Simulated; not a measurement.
# Scatterers in a linear Pb chain, part 2 of 3

Aim: how strongly do single defects scatter electrons in this chain?

DFT RPBE, plane waves, PAW; relaxation of a chain's period (the session's first sound run).

So far. Step 2 (The relaxed wire): The cell's length comes to 2.956 Å with no moment.

### 3. The perfect wire

This step: DFT RPBE, plane waves, PAW; channels and complex bands of a perfect chain.

At the relaxed period the Bloch states of the perfect chain are found at each energy: those that move forward count the open channels, and those that decay describe how a disturbance dies away inside the wire itself. An energy step of 0.035 eV is under the 0.039 eV that the program asks for its thermal average at 300 K.

input.yaml reads:

```yaml
crystal:
  lattice:
    - [7.5, 0.0, 0.0]
    - [0.0, 7.5, 0.0]
    - [0.0, 0.0, 2.9559489584]
  atoms:
    - { symbol: Pb, position: [0.5, 0.5, 0.0] }
kpoints:
  mp_grid: { grid: [1, 1, 28] }
scf:
  occupations: { method: fermi_dirac, width: 0.05 }
hamiltonian:
  xc: rpbe
output:
  transmission:
    e_range: [-2, 2]
    de: 0.035
    kmesh: [1, 1]
    reduced_basis: true
    leads: [[0, 0]]
```

The run is started by

```
$ dft run input.yaml --threads 4 --pin off --max-ram 8192MiB --backend cpu --events-out ev --progress --plain --runs-dir out
```

Numbers of over 12 decimals in the logs are rounded to 6 here.

The log of the run:

```text
[...]
Crystal: 1 atoms, lattice volume = 166.272 Å³
Basis set: ecut = 420 eV, 3265 PW (Γ)
Bands: 11, of which v1, the nominal top of the filled ones, is band 7 counted from 1 (6 counted from 0)
Symmetry: 16 space group operations
[...]
k-points: 15 of 28
[...]
SCF iter   1: F=—  HF=-11920.526290 eV  |F-HF|=—  |Δ(HF+E_count)|=         —  Δρ=1.39e-3  dr2=4.54e-3  ethr=1.77e-3  ⟨swp⟩=6.3  Hψ=1145  notcnv=0
[...]
SCF iter   6: F=-11920.525085 eV  HF=-11920.525085 eV  |F-HF|=5.40e-8  |Δ(HF+E_count)|=   1.34e-6  Δρ=4.34e-6  dr2=1.98e-8  ethr=7.14e-10  ⟨swp⟩=2.7  Hψ=766  notcnv=0
SCF 1 converged in 6 iterations: F = -11920.525085 eV  dr2 = 1.98e-8
[...]
transmission: 4 of 24 steps passed
transmission: 8 of 24 steps passed
[...]
transmission: 24 of 24 steps passed
SCF converged after 6 iterations
Free energy (F): -11920.525085 eV
[...]
Internal energy: -11920.509062 eV  (E = F + TS)
E sigma→0 (E₀):  -11920.517074 eV
Entropy (-TS):   -0.016022 eV (-16.022 meV/atom)
Fermi energy:    -1.177099 eV
[...]
--- Band table (eV; the first three rows and the last of 15) ---
  k-point 0: bands = [... 3 lower, -17.9381, -17.9381, -10.6067, -1.8226, -1.8226, 1.2958, 2.8305, 4.5076]
  k-point 1: bands = [... 3 lower, -17.9431, -17.9431, -10.5854, -1.7963, -1.7963, 1.3171, 2.8519, 4.5282]
  k-point 2: bands = [... 3 lower, -17.9579, -17.9579, -10.5212, -1.7180, -1.7180, 1.3810, 2.9160, 4.5898]
  k-point 14: bands = [... 3 lower, -18.1207, -17.7126, -6.9821, -3.4929, 1.5196, 1.5196, 5.2446, 5.2446]
--- Transmission ---
  basis      : 497 plane waves across, 4 finite elements along
  points     : 1, standing for a mesh of 1 x 1
  filling    : by the input's occupations and mesh, since the crystals that have channels conduct as metals do. If one of these is a semiconductor, that mesh has misplaced its level
  energies   : 115 from -2.000000 to 1.990000 eV about the Fermi level, 0.035000 eV apart; the leads are filled to 0.000000 eV, and channels, transmission and decay are at -0.005000 eV
  crystal 0  : Pb1, at the sites [0, 0], period 2.9559 Å: whole cells are its period
    offset         : up to 0.0000 Å between an atom of the period and one for which it stands
    filled         : 4.6 meV over the level at which it is neutral
    channels       : 3.000000e0 a spin
    conductance    : 4.1323e14 S/m² at 300 K; may be off by some 0.0 % by where its bands' edges are placed, 0.0 % from the distance to neutral
```

It took 7.5 s on 4 threads of Arm Neoverse V2, shared host; peak memory 0.41 GiB.

Reading the cycles: dr2 is the Hartree energy of the density residual (eV), the measure of convergence; HF is the Harris–Foulkes estimate of the energy, which meets the free energy F at convergence.

This step gave:

```
energy at zero smearing                                  : -11920.5171 eV
channels at the energy nearest the Fermi level, one spin : 3
conductance of the lead as this run defines it           : 3.000 G₀
band gap                                                 : 0 eV
```

Table of open channels of the lead, one spin by energy, zero at the Fermi level:

```csv
energy (eV),"open channels of the lead, one spin"
-2.0000,1
-1.7550,1
-1.5100,1
-1.2650,1
-0.9850,1
-0.7400,1
-0.4950,3
-0.2500,3
-0.0050,3
0.2400,3
0.4850,3
0.7650,3
1.0100,3
1.2550,3
1.5000,3
1.7450,3
```

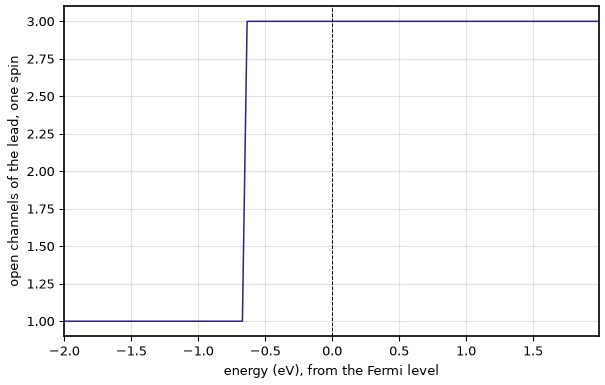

Open channels of the lead, one spin, plotted against energy.

The slowest values at each energy, most degenerate partners merged, listed up to 1.5 1/Å. Table of Im kz of the slowest decaying states by energy, zero at the Fermi level:

```csv
energy (eV),decay 1 (Å⁻¹),decay 2 (Å⁻¹),decay 3 (Å⁻¹),decay 4 (Å⁻¹)
-2.000,0.529,1.10,1.27,1.36
-1.510,0.427,1.04,1.22,1.32
-0.985,0.271,0.968,1.16,1.27
-0.495,0.896,1.10,1.23,1.32
-0.005,0.819,1.04,1.18,1.26
0.485,0.733,0.975,1.14,1.21
1.010,0.629,0.899,1.08,1.15
1.500,0.513,0.822,1.03,1.08
```

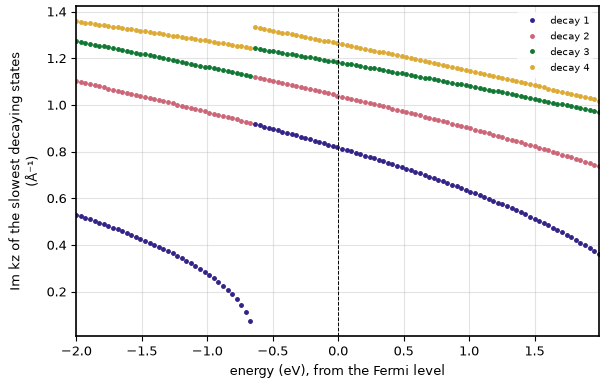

Im kz of the slowest decaying states, plotted against energy.

By hand: the program gives 4.1323 × 10^14 S/m² over the cell's cross-section of 56.25 Å² = 5.625 × 10^-19 m², so one cell conducts 2.324 × 10^-4 S. Divided by G0 = 2e²/h = 7.748 × 10^-5 S this is 3.00 G0, a resistance of 4.30 kΩ.

At the computed energy nearest the Fermi level there are 3 channels a spin, and the thermal average gives 3.00 G₀.

### 4. Relaxing the junction

This step: DFT RPBE, plane waves, PAW; relaxation of a junction in a chain, ends held.

System of this step: linear Pb chain, one Pb replaced by Li. The cell holds 12 atoms: 11 Pb and 1 Li. Cell: a = 7.500 Å, b = 7.500 Å, c = 35.147 Å, α = 90.0°, β = 90.0°, γ = 90.0°. Regions: held atoms, 8 atoms (8 Pb); free atoms, 4 atoms (3 Pb and 1 Li). Vacuum lies along a and b. The structure's axis is c.

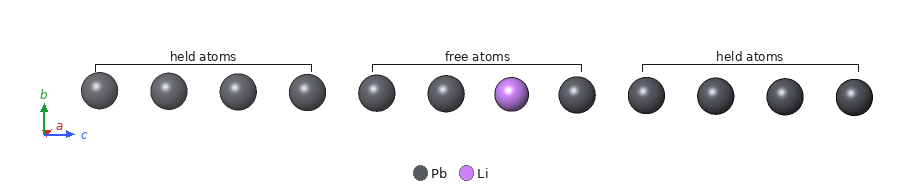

The cell of this step (lead dark grey, lithium purple).

4 atoms at the defect are free to relax, while 8 stay where the perfect chain has them, so that the ends still repeat as a lead.

input.yaml reads:

```yaml
crystal:
  lattice:
    - [7.5, 0.0, 0.0]
    - [0.0, 7.5, 0.0]
    - [0.0, 0.0, 35.147387501]
  atoms:
    - { symbol: Pb, position: [0.5, 0.5, 0.0] }
    - { symbol: Pb, position: [0.5, 0.5, 0.084101527] }
    - { symbol: Pb, position: [0.5, 0.5, 0.168203054] }
    - { symbol: Pb, position: [0.5, 0.5, 0.252304581] }
    - { symbol: Pb, position: [0.5, 0.5, 0.336406108] }
    - { symbol: Pb, position: [0.5, 0.5, 0.420507635] }
    - { symbol: Li, position: [0.5, 0.5, 0.5] }
    - { symbol: Pb, position: [0.5, 0.5, 0.579492365] }
    - { symbol: Pb, position: [0.5, 0.5, 0.663593892] }
    - { symbol: Pb, position: [0.5, 0.5, 0.747695419] }
    - { symbol: Pb, position: [0.5, 0.5, 0.831796946] }
    - { symbol: Pb, position: [0.5, 0.5, 0.915898473] }
kpoints:
  mp_grid: { grid: [1, 1, 2] }
scf:
  occupations: { method: fermi_dirac, width: 0.05 }
hamiltonian:
  xc: rpbe
relax:
  constraints: [{ sites: [0, 1, 2, 3, 8, 9, 10, 11] }]
  f_tol: 0.03
  max_steps: 40
```

The log of the run:

```text
Warning: crystal.symmetry: narrowed to the stabiliser of the relax constraints — unitary ops 16 → 8; lowered at sites 4, 8 (the operations that carried what is held of a site onto what its image site leaves free; the constrained walk keeps no symmetry that its constraints do not admit)
[...]
Crystal: 12 atoms, lattice volume = 1977.041 Å³
Basis set: ecut = 420 eV, 38669 PW (Γ), exchange–correlation on 108×108×480 points (8 copies of the dense FFT grid, shifted against one another)
Bands: 95, of which v1, the nominal top of the filled ones, is band 79 counted from 1 (78 counted from 0)
Symmetry: 8 space group operations
k-points: 2
[...]
SCF iter   1: F=—  HF=-131330.521381 eV  |F-HF|=—  |Δ(HF+E_count)|=         —  Δρ=2.01e-3  dr2=9.62e-1  ethr=1.77e-3  ⟨swp⟩=7.0  Hψ=869  notcnv=0
[...]
SCF iter   7: F=-131330.457481 eV  HF=-131330.457486 eV  |F-HF|=5.49e-6  |Δ(HF+E_count)|=   6.68e-6  Δρ=1.39e-5  dr2=1.16e-5  ethr=1.43e-8  ⟨swp⟩=5.5  Hψ=689  notcnv=0
SCF 1 converged in 7 iterations: F = -131330.457481 eV  dr2 = 1.16e-5
[...]
relax step   1: F+E_penalty+E_count = -131330.45748073 eV  Δ(F+E_penalty+E_count) = +0.000e0 eV  max|allowed force component| = 7.696e-1 eV/Å  Δτ_max = 0.0000 Å  (7 SCF iters, dr2 threshold 2.25e-5 eV, accepted)
[...]
SCF iter   6: F=-131330.561886 eV  HF=-131330.561885 eV  |F-HF|=8.67e-7  |Δ(HF+E_count)|=   4.20e-6  Δρ=1.59e-5  dr2=9.00e-6  ethr=2.36e-8  ⟨swp⟩=4.0  Hψ=868  notcnv=0
SCF 2 converged in 6 iterations: F = -131330.561886 eV  dr2 = 9.00e-6
relax step   2: F+E_penalty+E_count = -131330.56188599 eV  Δ(F+E_penalty+E_count) = -1.044e-1 eV  max|allowed force component| = 1.736e-1 eV/Å  Δτ_max = 0.1539 Å  (6 SCF iters, dr2 threshold 3.70e-5 eV, accepted)
SCF iter   1: F=—  HF=-131330.566434 eV  |F-HF|=—  |Δ(HF+E_count)|=         —  Δρ=3.14e-4  dr2=3.21e-2  ethr=8.96e-5  ⟨swp⟩=3.0  Hψ=426  notcnv=0  defer=6
[...]
SCF iter   6: F=-131330.565017 eV  HF=-131330.565017 eV  |F-HF|=1.19e-7  |Δ(HF+E_count)|=   3.64e-7  Δρ=3.06e-6  dr2=4.46e-7  ethr=1.20e-9  ⟨swp⟩=5.5  Hψ=702  notcnv=0
SCF 3 converged in 6 iterations: F = -131330.565017 eV  dr2 = 4.46e-7
relax step   3: F+E_penalty+E_count = -131330.56501669 eV  Δ(F+E_penalty+E_count) = -3.131e-3 eV  max|allowed force component| = 2.290e-2 eV/Å  Δτ_max = 0.0229 Å  (6 SCF iters, dr2 threshold 1.88e-6 eV, accepted)
[...]
SCF iter   3: F=-131330.565017 eV  HF=-131330.565017 eV  |F-HF|=5.33e-9  |Δ(HF+E_count)|=   1.91e-8  Δρ=9.39e-7  dr2=3.83e-8  ethr=6.37e-11  ⟨swp⟩=3.5  Hψ=727  notcnv=0
SCF 4 converged in 3 iterations: F = -131330.565017 eV  dr2 = 3.83e-8
relax step   4: F+E_penalty+E_count = -131330.56501694 eV  Δ(F+E_penalty+E_count) = -2.563e-7 eV  max|allowed force component| = 2.295e-2 eV/Å  Δτ_max = 0.0000 Å  (3 SCF iters, accepted)
SCF converged after 3 iterations
Free energy (F): -131330.565017 eV
[...]
Internal energy: -131330.419419 eV  (E = F + TS)
E sigma→0 (E₀):  -131330.492218 eV
Entropy (-TS):   -0.145598 eV (-12.133 meV/atom)
Fermi energy:    -1.264113 eV
[...]
--- Forces (eV/Å), atoms counted from 1 ---
  atom   1  Pb     0.00000000     0.00000000    -0.00345514
  atom   2  Pb    -0.00000000     0.00000000     0.19267436
  atom   3  Pb    -0.00000000     0.00000000    -0.32940743
  atom   4  Pb     0.00000000     0.00000000     0.21426010
  atom   5  Pb     0.00000000     0.00000000     0.01633196
  atom   6  Pb    -0.00000000     0.00000000    -0.02295301
  atom   7  Li    -0.00000000     0.00000000     0.00063722
  atom   8  Pb     0.00000000     0.00000000     0.01917833
  atom   9  Pb    -0.00000000     0.00000000    -0.08486487
  atom  10  Pb    -0.00000000     0.00000000    -0.15585013
  atom  11  Pb     0.00000000     0.00000000     0.34173511
  atom  12  Pb     0.00000000     0.00000000    -0.18829333
  max |Σ_I F_I| component: 6.83e-6 eV/Å
--- Relaxed structure (4 steps of the walk, 4 accepted, 0 SCFs on fresh bases) ---
  F+E_penalty+E_count = -131330.56501694 eV   max|allowed force component| = 2.295e-2 eV/Å
  atoms:
    - { symbol: Pb, position: [0.5, 0.5, 0.0] }
    - { symbol: Pb, position: [0.5, 0.5, 0.084101527] }
    - { symbol: Pb, position: [0.5, 0.5, 0.168203054] }
    - { symbol: Pb, position: [0.5, 0.5, 0.252304581] }
    - { symbol: Pb, position: [0.5, 0.5, 0.337082] }
    - { symbol: Pb, position: [0.5, 0.5, 0.417490] }
    - { symbol: Li, position: [0.5, 0.5, 0.500311] }
    - { symbol: Pb, position: [0.5, 0.5, 0.583219] }
    - { symbol: Pb, position: [0.5, 0.5, 0.663593892] }
    - { symbol: Pb, position: [0.5, 0.5, 0.747695] }
    - { symbol: Pb, position: [0.5, 0.5, 0.831797] }
    - { symbol: Pb, position: [0.5, 0.5, 0.915898] }
```

The job ended after 19 s (4 threads; peak memory 2.3 GiB).

Relaxation path:

```csv
step,energy less that of the first step (eV),largest force component (eV/Å)
1,0.0000,0.7696
2,-0.1044,0.1736
3,-0.1075,0.0229
4,-0.1075,0.0230
```

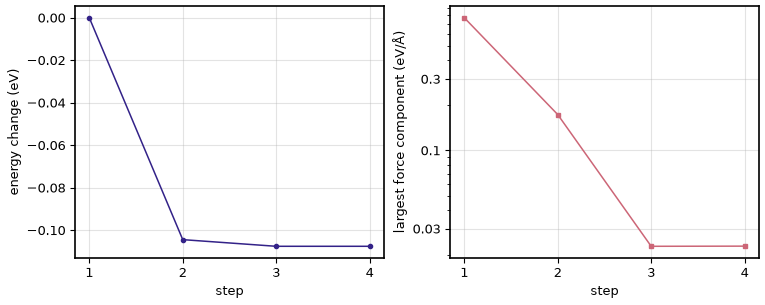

Energy and largest force along the relaxation.

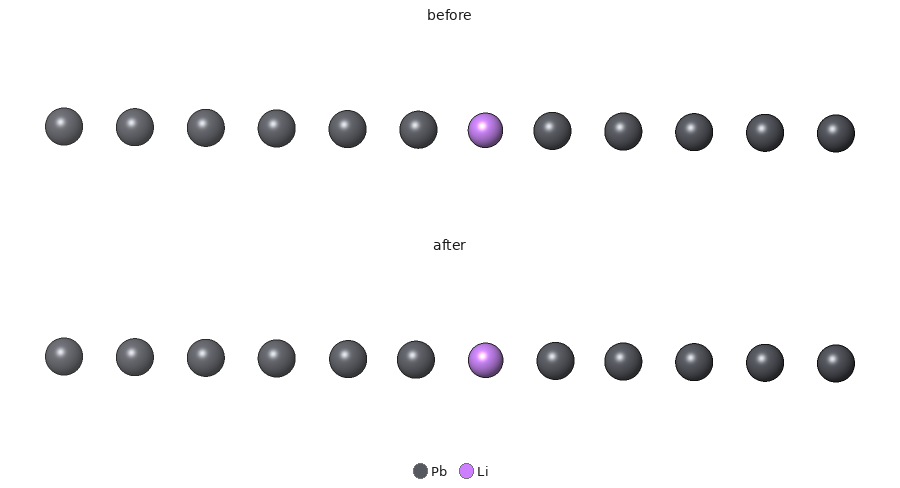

The structure before and after the relaxation, drawn at the same scale.

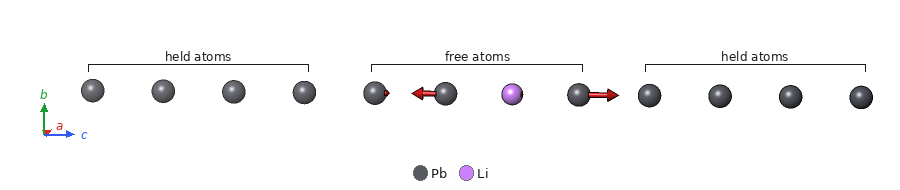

Displacements in the relaxation, exaggerated; the longest in the cell stands for 0.13 Å.

The atoms that moved most (Å):

```csv
atom,dx,dy,dz,length
Pb8,0.000,0.000,0.131,0.131
Pb6,0.000,0.000,-0.106,0.106
Pb5,0.000,0.000,0.024,0.024
Li7,0.000,0.000,0.011,0.011
```

This step gave:

```yaml
energy_at_zero_smearing: -131330.4922 eV
```

The largest force component on a free atom ends at 0.023 eV/Å, under the limit of 0.03. Li ends nearest to Pb at 2.91 Å and Pb at 2.91 Å.

### 5. Transmission between the leads, defect one Pb replaced by Li

This step: DFT RPBE, plane waves, PAW; transmission of a junction in a chain.

The cell is now read as a scatterer between two semi-infinite leads, named by two sites one period apart. The scattering states in its self-consistent potential are matched to the leads' states at each energy. One point across is taken, as for a wire in vacuum.

input.yaml reads:

```yaml
crystal:
  lattice:
    - [7.5, 0.0, 0.0]
    - [0.0, 7.5, 0.0]
    - [0.0, 0.0, 35.147387501]
  atoms:
    - { symbol: Pb, position: [0.5, 0.5, 0.0] }
    - { symbol: Pb, position: [0.5, 0.5, 0.084101527] }
    - { symbol: Pb, position: [0.5, 0.5, 0.168203054] }
    - { symbol: Pb, position: [0.5, 0.5, 0.252304581] }
    - { symbol: Pb, position: [0.5, 0.5, 0.3370820939] }
    - { symbol: Pb, position: [0.5, 0.5, 0.4174900839] }
    - { symbol: Li, position: [0.5, 0.5, 0.5003109328] }
    - { symbol: Pb, position: [0.5, 0.5, 0.583219348] }
    - { symbol: Pb, position: [0.5, 0.5, 0.663593892] }
    - { symbol: Pb, position: [0.5, 0.5, 0.747695419] }
    - { symbol: Pb, position: [0.5, 0.5, 0.831796946] }
    - { symbol: Pb, position: [0.5, 0.5, 0.915898473] }
kpoints:
  mp_grid: { grid: [1, 1, 4] }
scf:
  occupations: { method: fermi_dirac, width: 0.05 }
hamiltonian:
  xc: rpbe
output:
  transmission:
    e_range: [-2, 2]
    de: 0.035
    kmesh: [1, 1]
    reduced_basis: true
    leads: [[11, 0]]
  dos: { projected: true, e_range: [-4, 3] }
  write_potential: true
  write_density: true
  volumetric_format: npy
```

The log of the run:

```text
[...]
Crystal: 12 atoms, lattice volume = 1977.041 Å³
Basis set: ecut = 420 eV, 38669 PW (Γ)
Bands: 95, of which v1, the nominal top of the filled ones, is band 79 counted from 1 (78 counted from 0)
Symmetry: 8 space group operations
[...]
k-points: 3 of 4 (time reversal used)
[...]
SCF iter   1: F=—  HF=-131330.612656 eV  |F-HF|=—  |Δ(HF+E_count)|=         —  Δρ=2.11e-3  dr2=5.19e-1  ethr=1.77e-3  ⟨swp⟩=7.7  Hψ=1323  notcnv=0  defer=1
[...]
SCF iter  11: F=-131330.546727 eV  HF=-131330.546727 eV  |F-HF|=2.18e-8  |Δ(HF+E_count)|=   1.36e-8  Δρ=6.11e-7  dr2=3.12e-8  ethr=6.37e-11  ⟨swp⟩=12.0  Hψ=861  notcnv=0
SCF 1 converged in 11 iterations: F = -131330.546727 eV  dr2 = 3.12e-8
[...]
transmission: 44 of 264 steps passed
transmission: 88 of 264 steps passed
[...]
transmission: 264 of 264 steps passed
WARN: The output density's exchange-correlation potential varies sharply where the density is thin. Do not read a vacuum level from v_tot or v_xc, or from such a field of the output density. On a cell that repeats whose density bears no net charge and no dipole along the vacuum's axis use v_es (v_loc + v_h of the components); under efield.dipole_correction with no amplitude use v_es + v_field, which holds any externa [...]
SCF converged after 11 iterations
Free energy (F): -131330.546727 eV
[...]
Internal energy: -131330.386723 eV  (E = F + TS)
E sigma→0 (E₀):  -131330.466725 eV
Entropy (-TS):   -0.160004 eV (-13.334 meV/atom)
Fermi energy:    -1.264765 eV
[...]
--- Band table (eV) ---
  k-point 0: bands = [... 75 lower, -1.6110, -1.4173, -1.3460, -1.3460, -1.1512, -1.1512, -0.7134, -0.7134, ... 12 higher]
  k-point 1: bands = [... 75 lower, -1.5976, -1.3717, -1.3717, -1.3009, -1.1209, -1.1209, -0.7443, -0.7443, ... 12 higher]
  k-point 2: bands = [... 75 lower, -1.5832, -1.3954, -1.3954, -1.1721, -1.0919, -1.0919, -0.7748, -0.7748, ... 12 higher]
--- Transmission ---
  basis      : 497 plane waves across, 44 finite elements along
  points     : 1, standing for a mesh of 1 x 1
[...]
crystal 0  : Pb1, at the sites [11, 0], period 2.9559 Å, over 23.65 Å; its Hamiltonian steps by up to 94.2 meV: too much for a lead, lay more layers or, if its atoms are ordered, name the step of that order
[...]
filled         : 31.2 meV over the level at which it is neutral
    channels       : 3.000000e0 a spin
[...]
junction   : crystal 0 to crystal 0, 1.48 to 33.67 Å
    transmission   : 4.112207e-1 a spin
    error estimate : 1.138884e-4 a spin from the reduction of the transverse basis, at the most 6.360551e-4 at 1.955000 eV
    conductance    : 5.5430e13 S/m² at 300 K (5.5336e13 on every other energy)
    error estimate : 0.2 % from the energy spacing and 0.0 % from band edges of the leads and from resonances (wavevectors taken as independent; lower de), 0.0 % from the reduction of the transverse basis, 14.8 % from the steps of its leads' Hamiltonians or their offsets (lay more layers), 0.4 % from the distance to neutral
    resistance     : 1.5621e-2 Ω µm² beyond half of each lead's own
```

Run time: 44 s. Hardware: 4 threads; peak memory 2.4 GiB; 2.7 min of CPU time.

This step gave:

```yaml
energy_at_zero_smearing: -131330.4667 eV
transmission_at_the_energy_nearest_the_fermi_level_one_spin: 0.4112
step_of_the_lead_s_hamiltonian: 94.2 meV
conductance_of_the_junction: 0.4024 G₀
```

Transmission, one spin against energy, zero at the Fermi level:

```csv
energy (eV),"transmission, one spin"
-2.000,0.0290
-1.510,0.0564
-0.985,0.0769
-0.495,0.166
-0.005,0.411
0.485,0.313
1.010,0.448
1.500,0.789
```

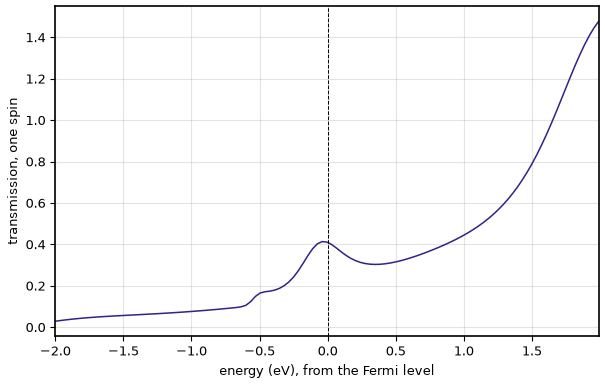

Transmission, one spin, plotted against energy.

Table of open channels of the lead, one spin by energy, zero at the Fermi level:

```csv
energy (eV),"open channels of the lead, one spin"
-2.000,1
-1.790,1
-1.615,1
-1.405,1
-1.195,1
-0.985,1
-0.810,1
-0.600,3
-0.390,3
-0.215,3
-0.005,3
0.205,3
0.415,3
0.590,3
0.800,3
1.010,3
1.185,3
1.395,3
1.605,3
1.815,3
```

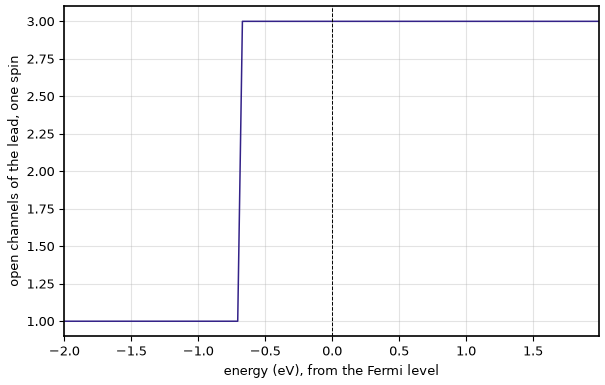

Open channels of the lead, one spin, plotted against energy.

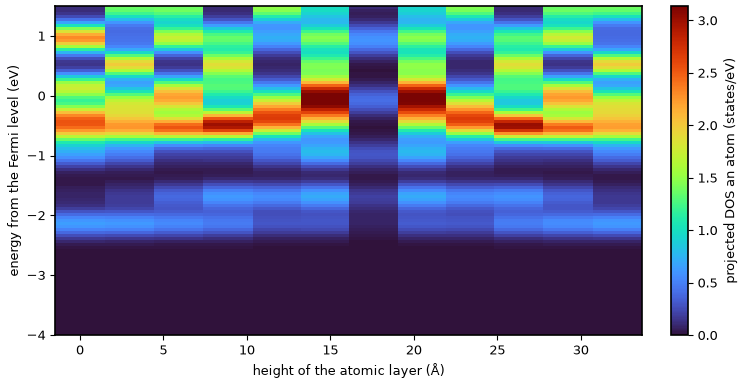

Projected DOS an atom over height of the atomic layer and energy from the Fermi level. Layers: Pb Pb Pb Pb Pb Pb Li Pb Pb Pb Pb Pb (hydrogen named only where alone); broadened by a Gaussian of 0.15 eV, since few k-points sample the long cell.

By hand: the program gives 5.5430 × 10^13 S/m² over the cell's cross-section of 56.25 Å² = 5.625 × 10^-19 m², so one cell conducts 3.118 × 10^-5 S. Divided by G0 = 2e²/h = 7.748 × 10^-5 S this is 0.402 G0, a resistance of 32.1 kΩ.

The conductance is 0.402 G₀, with 3 channels a spin open in the lead. The lead's Hamiltonian steps by 94.2 meV, which the program calls too much for a lead. The largest term of the program's error estimate is 15 %.

[end of part 2 of 3]

[Logs are printed without paths, hosts, clocks, repeated set-up lines and the standing remarks that a program may print on its own settings, such as how far it seeks lower states.]

[Hosts, paths, dates, database ids (printed as entryN), source tags and the programs' standing remarks are cut or masked in the printed files.]
